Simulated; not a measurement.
**ClH3Si: density, localisation and related maps**

Input

```
crystal:
  periodic: [false, false, false]
  atoms:
    - {symbol: Si, position_ang: [-0.232407, -0.000817, 1.418288]}
    - {symbol: Cl, position_ang: [1.708450, -0.252559, 0.796325]}
    - {symbol: H, position_ang: [-0.718148, 1.308612, 0.925848]}
    - {symbol: H, position_ang: [-0.260813, -0.038511, 2.898444]}
    - {symbol: H, position_ang: [-1.052202, -1.099532, 0.858102]}
basis:
  gaussian: {orbitals: "def2-TZVPPD.json"}
hamiltonian: {xc: pbe0, dispersion: d4}
output: {orbitals: {seedname: orbitals}}
```

Command:

```sh
dft run in.yaml --threads 4 --pin off --events-out ev --progress --plain --max-ram 9574MiB
```

Geometry: PBE0-D4/def2-TZVP.

The calculation used an electronic-structure code, RKS PBE0-D4/def2-TZVPPD.

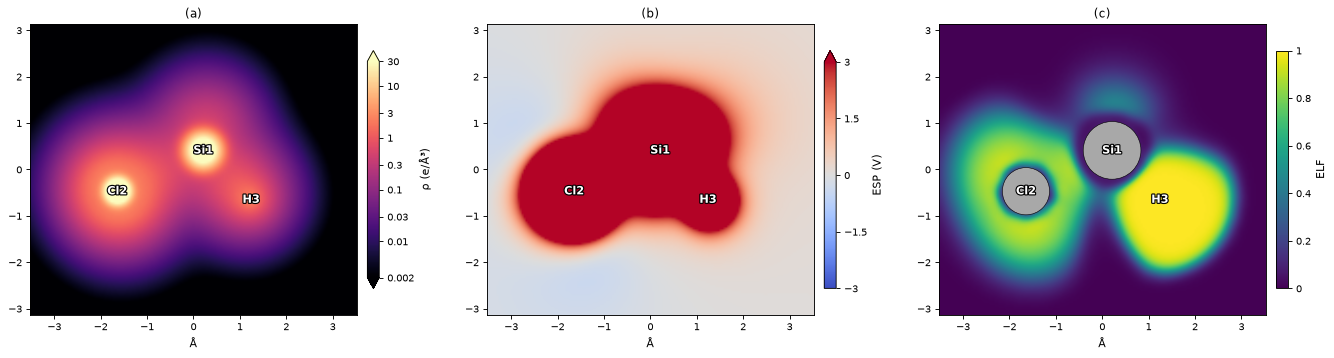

Figure 1. (a) electron density; (b) electrostatic potential; (c) electron localisation function on the plane of atoms Cl2, Si1 and H3. Grey discs cover the atomic cores in the ELF map.

### What do the fields say about this system?

The plane passes through Si, Cl and H nuclei.
Si–Cl (2.05 Å): ρ at the midpoint is about 0.9 e/Å³; the ELF peaks at about 0.85 between the atoms: a polar covalent bond.
Si–H (1.48 Å): ρ is about 0.82 e/Å³ halfway; the ELF climbs to about 1 towards the hydrogen, as it does in any bond to H.
The ELF also peaks beside Cl2, away from the bonds: lone-pair regions.
In this plane, outside the dense part of the molecule, the potential is most negative (−0.4 V) near Cl2.

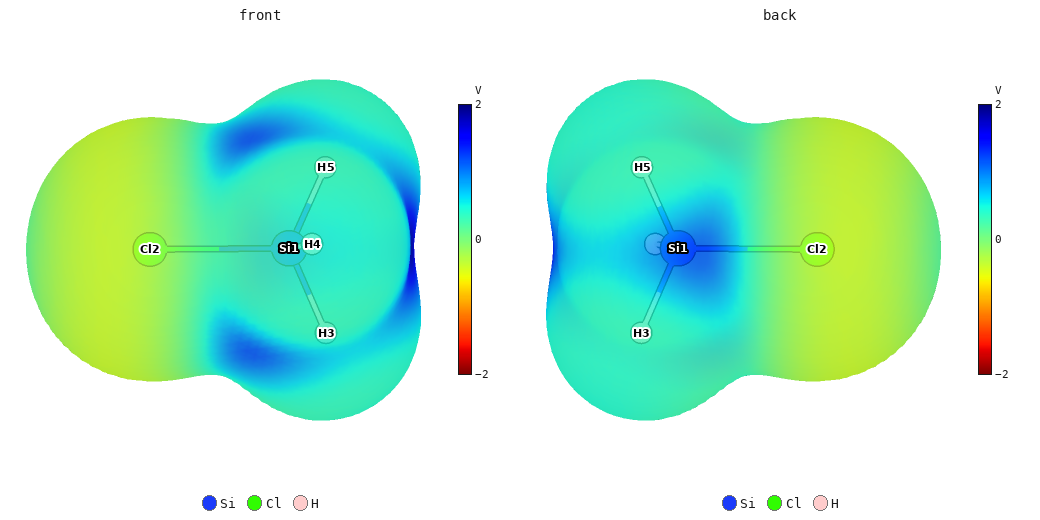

Figure 2. The electrostatic potential painted on the density surface at 0.002 e/bohr³, seen from the front and from behind; the colour scale runs from red (negative) to blue (positive).

### Describe the electrostatic potential map.

The most negative region (about −0.4 V) lies over Cl2, the most positive (about +1.7 V) over Si1. Cl2 shows a σ-hole: about +0.1 V at the tip opposite its bond, against about −0.3 V on its flanks.

Run time: the PBE0-D4/def2-TZVPPD run behind this (5 atoms in its input) took 0.35 s of wall time on 4 threads of AMD EPYC 9R45. The host was shared, so the time is rough. The program was a development build.
